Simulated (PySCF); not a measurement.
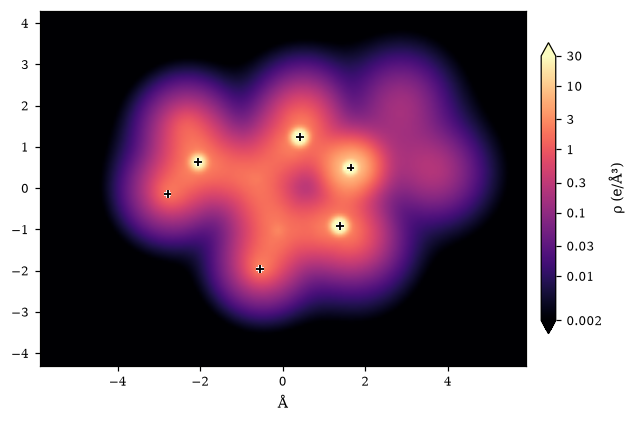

The electron density on a plane through atoms (crosses mark nuclei in the plane).

Method: wB97X-D/def2-SVPD, SCF density, gas phase in PySCF.

Candidates:
A. F$_{4}$H$_{4}$O$_{2}$Sn (SMILES [OH2]->[Sn](<-[OH2])([F])([F])([F])[F])
B. C$_{3}$H$_{9}$BCl$_{3}$Sb (SMILES [CH3][Sb]([CH3])([CH3])->[B](Cl)(Cl)Cl)
C. C$_{6}$H$_{12}$BNO

### Which system is this?

Candidate C: C$_{6}$H$_{12}$BNO on the plane of atoms C3, O2 and C7, which holds O, C and H. C–O (1.44 Å): the density is about 2 e/Å³ at the midpoint, with its minimum of 1.6 e/Å³ about 0.5 Å from C.

Time and hardware: 3 timed runs behind this (TDDFT wB97X-D/def2-SVPD; inputs of 11 to 21 atoms) took 1.9 to 5.5 min of wall time each, on one thread of Arm Neoverse V1 or Arm Neoverse V2. The hosts were shared, so the times are rough.
